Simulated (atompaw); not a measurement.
## Cm: pseudopotential generation

- system: curium (Cm, Z = 96), core [Rn], reference valence 5f7 6d1 7s0.5 7p0 (an ion of charge +1.5), valence charge 10.
- method: PAW (atompaw) potential, LDA (PW92), scalar-relativistic, made with atompaw 4.2.0.5

## Key numbers

- outcome: generated, with a ghost state
- cutoffs needed: over 300 Ry and over 300 Ry (the cutoffs, on a coarse ladder, from which the occupation-weighted sum of valence levels, in a spherical-Bessel basis at the reference potential, stays within 10 and 1 mRy of its value at 400 Ry); ghost states and empty shells don't enter this sum
- ghost test: ghost states below the valence levels: s at -53.4 eV, p at -17.2 eV (spherical-Bessel basis up to 400 Ry, 20 bohr box)
- lowest eigenvalue of the overlap operator S in a Bessel basis (separate test): 0.37 (s channel)
- overlap eigenvalues printed by atompaw (projector basis): 0.0403, 0.224, 0.531, 1.66, 206, 533, 952, 1.47e+03
- share of each valence orbital outside the PAW sphere: 7s 61 %, 7p 87 %, 6d 32 %, 5f 1 %
- range over which the phases arctan(r u′/u) at the test radius agree within 0.05 rad (a looser test near the poles than one of phase shifts): s: up to about 4.1 Ry; p: between about -1.1 and 4.7 Ry; d: up to about 2.0 Ry; f: up to about 0.7 Ry
- valence energy, all-electron and PAW: −1024.1687 and −1024.1687 Ry
- hardware: 1 CPU thread, shared host
- wall time: 12 s

## Notes

The potential has a bound ghost state, so it can't be used as it stands.

## The input
```
Cm 96
LDA-PW scalarrelativistic loggrid 2001 logderivrange -3 5 201
7 7 6 5 0 0
7 0 0.5
7 1 0
6 2 1
5 3 7
0 0 0
c
c
c
c
c
c
v
c
c
c
c
c
v
c
c
c
v
c
v
3
3.00 2.80 2.90 1.55
y
0.15
n
y
1.05
n
y
0.05
n
y
-0.95
n
custom polynom2 7 10 vanderbiltortho sinc
bessel
2.55
2.55
3.00
3.00
3.00
3.00
1.55
1.55
```

The lines that ask for output files, and the closing END, are left off the end of the input.

Command:
```bash
atompaw < Cm.input > Cm.log
```

## Output
```
 Completed calculations for Cm (AE)

 Exchange-correlation type: LDA, Perdew-Wang correlation

 Radial integration grid is logarithmic
 r0 =   7.2470609E-05 h =   6.9571785E-03   n =      2001 rmax =   8.0000000E+01

 Scalar relativistic calculation

 AEatom converged in  37 iterations
   nz     =  96.00
   delta  =       3.596871994114E-15

 All Electron Orbital energies:
  n  l      occupancy      energy
  1  0      2.0000000E+00 -9.4740864E+03
  2  0      2.0000000E+00 -1.8017149E+03
  3  0      2.0000000E+00 -4.6184599E+02
  4  0      2.0000000E+00 -1.2129831E+02
  5  0      2.0000000E+00 -2.8267859E+01
  6  0      2.0000000E+00 -4.8842205E+00
  7  0      5.0000000E-01 -9.6549636E-01
  2  1      6.0000000E+00 -1.4722022E+03
  3  1      6.0000000E+00 -3.7140245E+02
  4  1      6.0000000E+00 -9.1831440E+01
  5  1      6.0000000E+00 -1.8930758E+01
  6  1      6.0000000E+00 -2.6628827E+00
  7  1      0.0000000E+00 -5.9351070E-01
  3  2      1.0000000E+01 -2.9842210E+02
  4  2      1.0000000E+01 -6.4102183E+01
  5  2      1.0000000E+01 -9.6414252E+00
  6  2      1.0000000E+00 -8.3557374E-01
  4  3      1.4000000E+01 -3.5337753E+01
  5  3      7.0000000E+00 -1.2535425E+00

 Total energy
   Total                    :   -62419.78495547580678

 ---
 Completed calculations for Cm (SC)

 Exchange-correlation type: LDA, Perdew-Wang correlation

 Radial integration grid is logarithmic
 r0 =   7.2470609E-05 h =   6.9571785E-03   n =      2001 rmax =   8.0000000E+01

 Scalar relativistic calculation

 SCatom converged in   3 iterations
   nz     =  96.00
   delta  =       4.579543941864E-17

 Valence Electron Orbital energies:
  n  l      occupancy      energy
   7  0      5.0000000E-01 -9.6549636E-01
   7  1      0.0000000E+00 -5.9351070E-01
   6  2      1.0000000E+00 -8.3557374E-01
   5  3      7.0000000E+00 -1.2535425E+00

 Total energy
   Total                    :   -62419.78495547546481
   Valence                  :    -1024.16871798818397

 PAW parameters:
       lmax =            3
         rc =    3.0197452301138257
        irc =         1530
   rc_shape =    2.8167928564597280
    rc_vloc =    2.9165042513776771
    rc_core =    1.5592704187711031
   Vloc: truncated form - Vps(r)=A.sin(qr)/r for r<rc
   Projector type: improved polynomial pseudization + Vanderbilt ortho.
   Sinc^2 compensation charge shape zeroed at   2.8168E+00

 Number of basis functions     8
 No.   n  nodes  l      Energy         Cp coeff         Occ
  1    7    6    0   -0.9654964E+00  0.1817662E+03  0.5000000E+00
  2  999    7    0    0.1500000E+00  0.9937892E+01  0.0000000E+00
  3    7    5    1   -0.5935107E+00  0.8913250E+02  0.0000000E+00
  4  999    6    1    0.1050000E+01  0.3740744E+01  0.0000000E+00
  5    6    3    2   -0.8355737E+00 -0.6583822E+02  0.1000000E+01
  6  999    4    2    0.5000000E-01 -0.3733900E+00  0.0000000E+00
  7    5    1    3   -0.1253543E+01 -0.2433520E+02  0.7000000E+01
  8  999    2    3   -0.9500000E+00 -0.1281510E+02  0.0000000E+00

 Eigenvalues of overlap operator (in the basis of projectors):
    1        4.03491342E-02
    2        2.24251527E-01
    3        5.30710546E-01
    4        1.66082210E+00
    5        2.05706327E+02
    6        5.32729028E+02
    7        9.52140434E+02
    8        1.47427804E+03

 Orbital leakage outside PAW augmentation regions
   orb  is_core?  %out_of_sphere
   1 0    T           0.00
   2 0    T           0.00
   3 0    T          -0.00
   4 0    T           0.00
   5 0    T           0.00
   6 0    T           0.19
   7 0    F          61.31
   2 1    T           0.00
   3 1    T          -0.00
   4 1    T          -0.00
   5 1    T           0.00
   6 1    T           2.32
   7 1    F          87.12
   3 2    T          -0.00
   4 2    T           0.00
   5 2    T           0.00
   6 2    F          32.31
   4 3    T           0.00
   5 3    F           1.26

 Summary of PAW energies
   Total valence energy     :  -1024.16872771936710
   Smooth energy            :     10.71007136293517
   One center               :  -1034.87879908230229
   Smooth kinetic           :     24.71200702671322
   Vloc energy              :      3.57154601509921
   Smooth exch-corr         :    -20.28907306755721
   One-center xc            :   -968.97046032507467
```

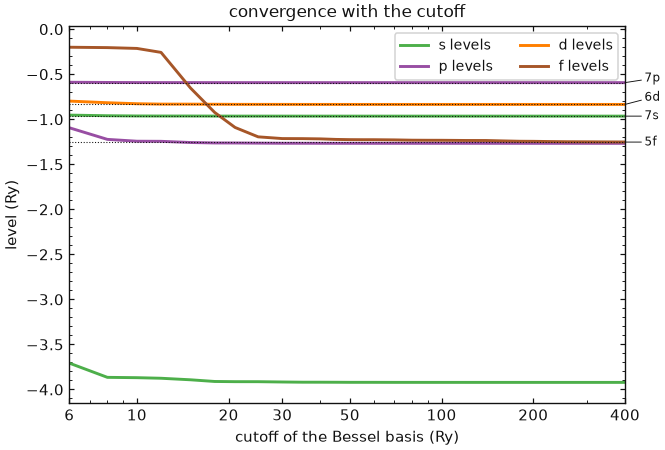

**Figure 1.** The pseudo-atom Hamiltonian at the reference potential is diagonalised in spherical Bessel functions (20 bohr box) up to the cutoff. Curves: the lowest levels of each channel that holds a bound state. Dotted lines: the all-electron valence levels.

- Ghost states: below the valence levels: s at -53.4 eV, p at -17.2 eV. A ghost is a state of the pseudo-atom that lies below a valence level of its channel, or is bound in a channel without one, and matches no all-electron valence level; bound levels above the valence ones can be real empty states. In Ry: s -3.92, p -1.27.
- Onset of the ghost: the lowest s curve lies clearly below the lowest valence level of its channel already at the lowest cutoff, 6 Ry, and ends at -3.92 Ry.
- All-electron valence levels: 7s: -0.97 Ry; 7p: -0.59 Ry; 6d: -0.84 Ry; 5f: -1.25 Ry.

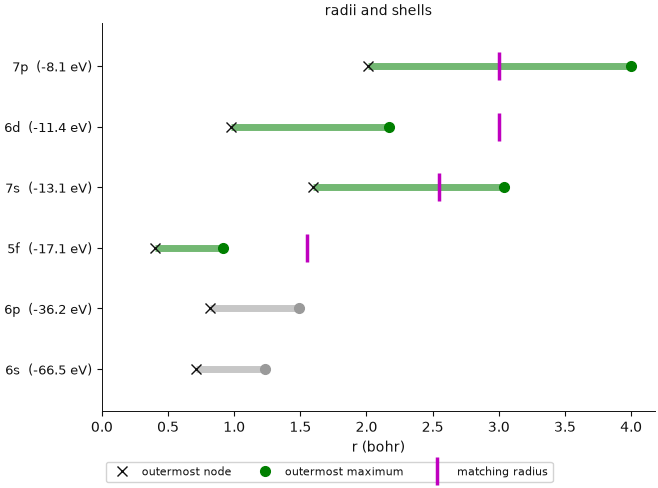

**Figure 2.** Outer shells of the all-electron reference atom: each bar runs from the outermost node (or the nucleus) to the outermost maximum of u(r); the tick is the radius chosen for the pseudo-wave. Shells without a tick have no pseudo-wave of their own. Levels, nodes and maxima are from ld1.x, scalar-relativistic.

- Radii against the shells: 5f: 1.55 bohr, outside the maximum; 7s: 2.55 bohr, between node and maximum; 6d: 3.00 bohr, outside the maximum; 7p: 3.00 bohr, between node and maximum.

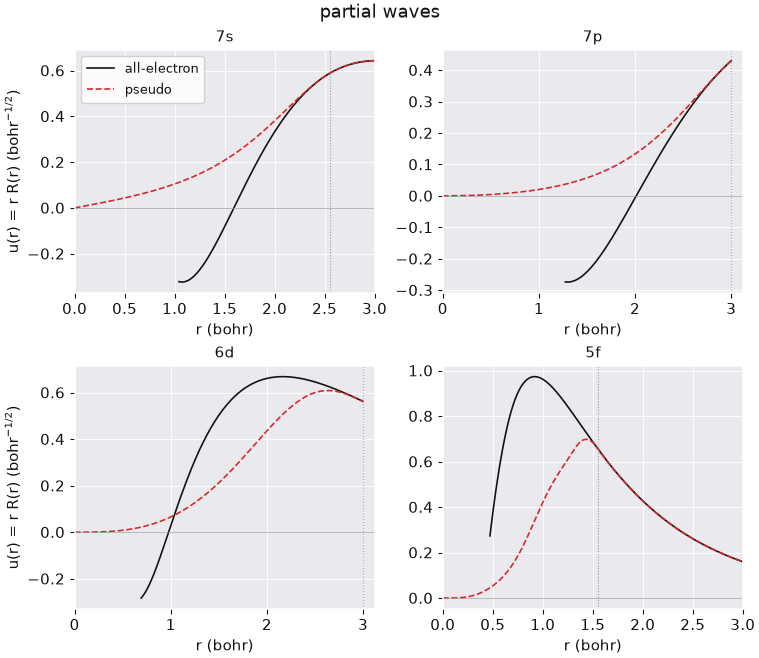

**Figure 3.** Pseudo-waves (dashed) against the all-electron radial functions (solid). Dotted lines mark the matching radii. The innermost oscillations of some all-electron curves aren't drawn. Pseudo-waves: 7s has no node; 7p has no node; 6d has no node; 5f has no node.
